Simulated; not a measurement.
**Se on Mg(0001): change of the work function**

How does Se on the fcc site change the work function of Mg(0001) as the layer fills?

Calculated with an electronic-structure code; plane-wave DFT, PBE, built-in PAW.

## (1) The starting structure

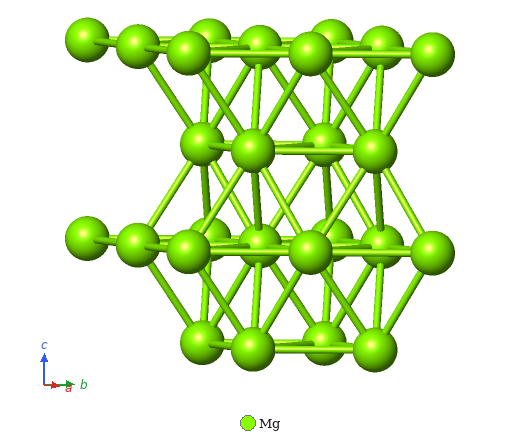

Start, viewed from the side, with the c axis up; magnesium green. 2×2×1 cells are drawn. Some periodic images of atoms are drawn too.

The cell holds 4 atoms: 4 Mg. Cell: a = 3.210 Å, b = 3.210 Å, c = 25.820 Å, α = 90.0°, β = 90.0°, γ = 60.0°. Vacuum lies along c.

## (2) The clean slab

The bare slab comes first, as the zero from which every change is counted. The two lowest layers are held at bulk places and the upper ones relax. The dipole correction removes the false field that a one-sided slab makes across the periodic vacuum, so each face gets a flat vacuum level of its own.

input.yaml reads:

```yaml
crystal:
  lattice:
    - [3.21, 0.0, 0.0]
    - [1.605, 2.7799415461, 0.0]
    - [0.0, 0.0, 25.81956]
  atoms:
    - { symbol: Mg, position: [0.6666666667, 0.6666666667, 0.3485729424] }
    - { symbol: Mg, position: [0.0, 0.0, 0.4495243141] }
    - { symbol: Mg, position: [0.6666666667, 0.6666666667, 0.5504756859] }
    - { symbol: Mg, position: [0.0, 0.0, 0.6514270576] }
kpoints:
  mp_grid: { grid: [12, 12, 1] }
hamiltonian:
  xc: pbe
scf:
  occupations: { method: fermi_dirac, width: 0.1 }
  convergence: { dr2_threshold: 1.0e-08 }
efield:
  axis: 3
  dipole_correction: true
  ramp_position: 0.97
  ramp_width: 0.06
relax:
  f_tol: 0.02
  max_steps: 60
  constraints: [{ sites: [0, 1] }]
output:
  write_potential: true
  write_density: true
  volumetric_format: npy
```

Started as:

```
dft run input.yaml --threads 4 --pin off --max-ram 6144MiB --backend cpu --events-out ev --progress --plain --runs-dir out
```

Numbers of over 12 decimals in the logs are rounded to 6 here.

Log:

```text
Engine: dft, x86_64-unknown-linux-gnu
Pseudopotentials: kind: paw
Pseudopotential: Mg, paw, valence charge 10, recommended cutoff 420 eV (normal), Mg.paw
Functional definition: PBE
  parameter kappa = 0.804
  parameter beta = 0.066725
  exchange = pbe_x(kappa = kappa, mu = beta*pi^2/3)
  correlation = pbe_c(beta = beta)
Crystal: 4 atoms, lattice volume = 230.404 Å³
Basis set: ecut = 420 eV, 4575 PW (Γ), exchange–correlation on 48×48×360 points (8 copies of the dense FFT grid, shifted against one another)
Bands: 24, of which v1, the nominal top of the filled ones, is band 20 counted from 1 (19 counted from 0)
Symmetry: 6 space group operations
k-points: 19 of 144 (time reversal used)
Non-local potential: Mg, projectors of the file, l = 0: 3, l = 1: 2, l = 2: 1
PAW form: soft (Blöchl's): semilocal exchange-correlation on the pseudo side does not see the compensation charge
PAW one-centre angular grid: Mg, 110 points (default); XC on 64 Gauss nodes
Initial density: superposition of atomic densities (neutral atoms: chi_scale 0, normalization atom), corrected by the library's trained network
Initial wavefunctions: pseudopotential atomic-orbital guess
Functional: x = pbe(κ = 0.804, μ = 0.219515), c = pbe(β = 0.066725)
SCF iter   1: F=—  HF=-7694.613554 eV  |F-HF|=—  |Δ(HF+E_count)|=         —  Δρ=7.47e-4  dr2=5.39e-3  ethr=1.77e-3  p=0.000 e·Å  D=6.17e-14 V/Å  ΔV_dip=-0.00 eV  dr2_dipole=1.19e-8  V_vac-E_F(+/−)=3.79/3.79 eV  ⟨swp⟩=8.1  Hψ=2477  notcnv=0
efield: sawtooth ramp at fractional position 0.9700 (set: `efield.ramp_position`, or a place that a band, a saddle search or an elastic batch's reference lends), width 0.0600; the density the first Hamiltonian is built on has a dipole p = 0.000 e·Å; the dipole correction subtracts the counter field D = 6.17e-14 V/Å, which shifts the + side's vacuum level by -0.00 eV against the − side's; the planar-averaged density in the ramp window peaks in size at 1.5e-5 e/Å³
preconditioner: auto → LDOS  [metal: Δε(μ)=0.163 eV  Ē_g=4.548 eV  σ=0.100 eV  W_gap=0.39  n_scr=16 (ndim 8)  ℏωp=6.9 eV  f_vac=0.528  D(μ)=2.23/eV (n_scr^D=10)  β→1.0]
SCF iter   2: F=—  HF=-7694.613892 eV  |F-HF|=—  |Δ(HF+E_count)|=   3.38e-4  Δρ=2.82e-4  dr2=3.90e-4  ethr=1.35e-5  p=0.000 e·Å  D=1.21e-5 V/Å  ΔV_dip=-0.00 eV  dr2_dipole=1.38e-8  V_vac-E_F(+/−)=3.82/3.82 eV  ⟨swp⟩=2.1  Hψ=706  notcnv=0
SCF iter   3: F=—  HF=-7694.613924 eV  |F-HF|=—  |Δ(HF+E_count)|=   3.22e-5  Δρ=9.30e-5  dr2=4.23e-5  ethr=9.74e-7  p=-0.000 e·Å  D=-7.64e-8 V/Å  ΔV_dip=0.00 eV  dr2_dipole=1.75e-10  V_vac-E_F(+/−)=3.80/3.80 eV  ⟨swp⟩=2.3  Hψ=617  notcnv=0
SCF iter   4: F=—  HF=-7694.613948 eV  |F-HF|=—  |Δ(HF+E_count)|=   2.35e-5  Δρ=2.68e-5  dr2=4.91e-6  ethr=1.06e-7  p=-0.000 e·Å  D=-1.88e-7 V/Å  ΔV_dip=0.00 eV  dr2_dipole=5.07e-11  V_vac-E_F(+/−)=3.79/3.79 eV  ⟨swp⟩=2.0  Hψ=527  notcnv=0
SCF iter   5: F=—  HF=-7694.613928 eV  |F-HF|=—  |Δ(HF+E_count)|=   1.95e-5  Δρ=6.90e-6  dr2=4.91e-7  ethr=1.23e-8  p=-0.000 e·Å  D=-1.97e-7 V/Å  ΔV_dip=0.00 eV  dr2_dipole=5.68e-11  V_vac-E_F(+/−)=3.79/3.79 eV  ⟨swp⟩=2.1  Hψ=509  notcnv=0
SCF iter   6: F=—  HF=-7694.613928 eV  |F-HF|=—  |Δ(HF+E_count)|=   2.89e-7  Δρ=1.60e-6  dr2=2.03e-8  ethr=1.23e-9  p=-0.000 e·Å  D=-8.89e-8 V/Å  ΔV_dip=0.00 eV  dr2_dipole=1.68e-12  V_vac-E_F(+/−)=3.79/3.79 eV  ⟨swp⟩=2.0  Hψ=530  notcnv=0
SCF iter   7: F=-7694.613928 eV  HF=-7694.613928 eV  |F-HF|=7.87e-10  |Δ(HF+E_count)|=   7.84e-9  Δρ=3.79e-7  dr2=3.34e-10  ethr=2.50e-11  p=-0.000 e·Å  D=-2.42e-9 V/Å  ΔV_dip=0.00 eV  dr2_dipole=5.37e-13  V_vac-E_F(+/−)=3.79/3.79 eV  ⟨swp⟩=8.7  Hψ=2636  notcnv=0
SCF 1 converged in 7 iterations: F = -7694.613928 eV  dr2 = 3.34e-10
  greatest PAW one-centre occupation: 1.000 electrons in one spin orbital (limit 2), on the Mg atom at site 2 (counted from 0), in its partial waves of l = 0
relax step   1: F+E_penalty+E_count = -7694.61392834 eV  Δ(F+E_penalty+E_count) = +0.000e0 eV  max|allowed force component| = 4.415e-2 eV/Å  Δτ_max = 0.0000 Å  (7 SCF iters, accepted)
Initial density: handed on by an earlier stage of this run
Initial wavefunctions: those handed on with the density
iter 1 solved again at ethr=7.55e-6 eV; its pass at ethr=3.10e-3 eV (dr2=3.02e-3 eV) is discarded
SCF iter   1: F=—  HF=-7694.614721 eV  |F-HF|=—  |Δ(HF+E_count)|=         —  Δρ=2.19e-4  dr2=9.85e-4  ethr=7.55e-6  p=-0.000 e·Å  D=-1.87e-8 V/Å  ΔV_dip=0.00 eV  dr2_dipole=5.18e-5  V_vac-E_F(+/−)=3.79/3.79 eV  ⟨swp⟩=2.3  Hψ=1585  notcnv=0
efield: sawtooth ramp at fractional position 0.9700 (set: `efield.ramp_position`, or a place that a band, a saddle search or an elastic batch's reference lends), width 0.0600; the density the first Hamiltonian is built on has a dipole p = -0.000 e·Å; the dipole correction subtracts the counter field D = -1.87e-8 V/Å, which shifts the + side's vacuum level by +0.00 eV against the − side's; the planar-averaged density in the ramp window peaks in size at 3.7e-7 e/Å³
preconditioner: auto → LDOS  [metal: Δε(μ)=0.173 eV  Ē_g=4.535 eV  σ=0.100 eV  W_gap=0.41  n_scr=16 (ndim 8)  ℏωp=6.9 eV  f_vac=0.529  D(μ)=2.24/eV (n_scr^D=10)  β→1.0]
SCF iter   2: F=—  HF=-7694.614663 eV  |F-HF|=—  |Δ(HF+E_count)|=   5.78e-5  Δρ=7.35e-5  dr2=3.77e-5  ethr=2.46e-6  p=-0.000 e·Å  D=-6.75e-5 V/Å  ΔV_dip=0.00 eV  dr2_dipole=1.71e-6  V_vac-E_F(+/−)=3.79/3.79 eV  ⟨swp⟩=2.0  Hψ=503  notcnv=0
SCF iter   3: F=—  HF=-7694.614692 eV  |F-HF|=—  |Δ(HF+E_count)|=   2.83e-5  Δρ=2.08e-5  dr2=3.89e-6  ethr=9.43e-8  p=0.000 e·Å  D=9.60e-5 V/Å  ΔV_dip=-0.00 eV  dr2_dipole=1.81e-10  V_vac-E_F(+/−)=3.79/3.79 eV  ⟨swp⟩=2.0  Hψ=776  notcnv=0
SCF iter   4: F=—  HF=-7694.614664 eV  |F-HF|=—  |Δ(HF+E_count)|=   2.75e-5  Δρ=5.71e-6  dr2=4.02e-7  ethr=9.72e-9  p=0.000 e·Å  D=1.11e-4 V/Å  ΔV_dip=-0.00 eV  dr2_dipole=1.70e-8  V_vac-E_F(+/−)=3.79/3.79 eV  ⟨swp⟩=2.0  Hψ=522  notcnv=0
SCF iter   5: F=-7694.614664 eV  HF=-7694.614664 eV  |F-HF|=2.88e-9  |Δ(HF+E_count)|=   3.01e-8  Δρ=1.43e-6  dr2=7.85e-9  ethr=2.50e-11  p=0.000 e·Å  D=1.31e-4 V/Å  ΔV_dip=-0.00 eV  dr2_dipole=1.11e-9  V_vac-E_F(+/−)=3.79/3.79 eV  ⟨swp⟩=7.8  Hψ=2950  notcnv=0
SCF 2 converged in 5 iterations: F = -7694.614664 eV  dr2 = 7.85e-9
  greatest PAW one-centre occupation: 1.000 electrons in one spin orbital (limit 2), on the Mg atom at site 1 (counted from 0), in its partial waves of l = 0
relax step   2: F+E_penalty+E_count = -7694.61466413 eV  Δ(F+E_penalty+E_count) = -7.358e-4 eV  max|allowed force component| = 1.544e-2 eV/Å  Δτ_max = 0.0287 Å  (5 SCF iters, accepted)
NSCF: frozen V_eff on 19 k-points
the band table was solved once a step of the walk had ended and its energy, with any forces and stress, was formed, with the checks that follow a solve (2497 applications of the Hamiltonian). They found nothing against the state; the energy, forces and stress were not computed again (output.eigenvalues in the input reference)
WARN: The output density's exchange-correlation potential varies sharply where the density is thin. Do not read a vacuum level from v_tot or v_xc, or from such a field of the output density. On a cell that repeats whose density bears no net charge and no dipole along the vacuum's axis use v_es (v_loc + v_h of the components); under efield.dipole_correction with no amplitude use v_es + v_field, which holds any externa [...]
SCF converged after 5 iterations
Free energy (F): -7694.614664 eV
Harris-Foulkes:  -7694.614664 eV  (|F-HF|=2.88e-9)
Internal energy: -7694.543245 eV  (E = F + TS)
E sigma→0 (E₀):  -7694.578954 eV
Entropy (-TS):   -0.071420 eV (-17.855 meV/atom)
Fermi energy:    0.029478 eV
Dipole field:    D = 0.000173 V/Å  (p = 0.000220 e·Å, saw-weighted, corrected)
Work function:   Φ+ = 3.7873 eV   Φ− = 3.7918 eV
Levels:          The Fermi level and band energies are counted from a zero that moves with the ramp; work functions are not
--- Per-component energies (eV) ---
  E_band       = -1655.090316
  E_kinetic    = 297.500952
  E_local      = -32041.579019  (includes V_loc(G=0)·N_el)
  E_nonlocal   = 383.077104
  E_hartree    = 14982.417353
  E_xc         = -112.093321
  E_vxc        = -144.525410  (∫ρ·V_xc dr)
  E_paw        = -1170.697246  (= ΣΔE_a)
  E_vpaw       = -114.398191  (= ΣTr[D̂ρ^β])
  E_aug_tail   = -0.000015  (compensation charges beyond the density's cutoff)
  E_efield     = 0.000000  (sawtooth field / dipole correction)
  E_vefield    = -0.000058  (∫n·V_field dr)
  E_ewald      = 9966.830947
  E_smearing   = -0.071420  (= −TS)
  E_closure    = -0.000000  (closes the sum)
  Σ components = -7694.614664   (vs F -7694.614664, Δ=0.00e0)
--- Forces (eV/Å), atoms counted from 1 ---
  atom   1  Mg    -0.00000000     0.00000000    -0.04352539
  atom   2  Mg     0.00000000    -0.00000000     0.03942661
  atom   3  Mg    -0.00000000     0.00000000    -0.01135314
  atom   4  Mg     0.00000000    -0.00000000     0.01543563
  max |Σ_I F_I| component: 1.63e-5 eV/Å
--- Band table (eV; the first three rows and the last of 19) ---
  k-point 0: bands = [... 16 lower, -6.5118, -5.7358, -4.4563, -2.7079, -0.9499, 1.2324, 2.8336, 3.6962]
  k-point 1: bands = [... 16 lower, -6.3761, -5.6010, -4.3227, -2.5750, -0.8237, 1.3598, 2.9633, 3.8279]
  k-point 2: bands = [... 16 lower, -5.9704, -5.1979, -3.9232, -2.1781, -0.4451, 1.7374, 3.3475, 4.2198]
  k-point 18: bands = [... 16 lower, -0.2640, -0.2571, -0.2503, 0.4095, 0.4203, 0.4303, 1.5893, 2.1911]
--- Relaxed structure (2 steps of the walk, 2 accepted, 0 SCFs on fresh bases) ---
  F+E_penalty+E_count = -7694.61466413 eV   max|allowed force component| = 1.544e-2 eV/Å
  atoms:
    - { symbol: Mg, position: [0.666667, 0.666667, 0.348573] }
    - { symbol: Mg, position: [0.0, 0.0, 0.449524] }
    - { symbol: Mg, position: [0.666667, 0.666667, 0.550673] }
    - { symbol: Mg, position: [0, 0, 0.652538] }
```

Run time: 2.3 s. Hardware: 4 threads of Intel Xeon 6975P-C (Granite Rapids), shared host; peak memory 0.53 GiB.

Relaxation path:

```csv
step,energy less that of the first step (eV),largest force component (eV/Å)
1,0.0000,0.0442
2,-0.0007,0.0154
```

The run keeps the 6 symmetry operations that it works with, so distortions that break them were not tested.

The atoms that moved most (Å):

```csv
atom,dx,dy,dz,length
Mg4,0.000,0.000,0.029,0.029
Mg3,0.000,0.000,0.005,0.005
```

Final coordinates:

```xyz
4
Lattice="3.2100 0.0000 0.0000 1.6050 2.7799 0.0000 0.0000 0.0000 25.8196" Properties=species:S:1:pos:R:3
Mg    3.2100    1.8533    9.0000
Mg    0.0000    0.0000   11.6065
Mg    3.2100    1.8533   14.2181
Mg    0.0000    0.0000   16.8482
```

Numbers from this step:

- energy at zero smearing: -7694.5790 eV
- work function, upper face: 3.787 eV
- dipole along the normal: 2.20e-4 e·Å

Running mean over 2.60652 Å of the planar mean; the ramp of the sawtooth is left out. Electron's electrostatic potential energy less the Fermi level against z:

```csv
z (Å),electron's electrostatic potential energy less the Fermi level (eV)
4,3.79
5,3.78
6,3.64
7,2.60
8,-2.09
9,-4.02
10,-4.04
11,-4.01
12,-3.99
13,-3.98
14,-4.00
15,-3.95
16,-3.97
17,-3.95
18,-1.31
19,2.90
20,3.68
21,3.78
22,3.79
```

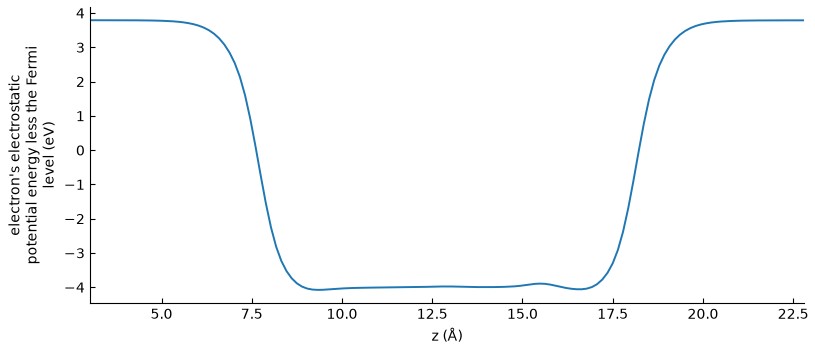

Electron's electrostatic potential energy less the Fermi level against z.

The relaxation took 2 steps and lowered the energy by 7.4e-4 eV; the largest force on the free atoms ends at 0.015 eV/Å.

The work function of the upper face is 3.79 eV.

(Continued in part 2 of 3.)

[Logs are printed without paths, hosts, clocks, repeated set-up lines and the standing remarks that a program may print on its own settings, such as how far it seeks lower states.]

[Hosts, paths, dates, database ids (printed as entryN), source tags and the programs' standing remarks are cut or masked in the printed files.]

[Maps of the electrostatic potential energy from the program leave out the sawtooth potential of an applied field or a dipole correction, so their vacuum need not be flat; planar profiles and work functions include it.]
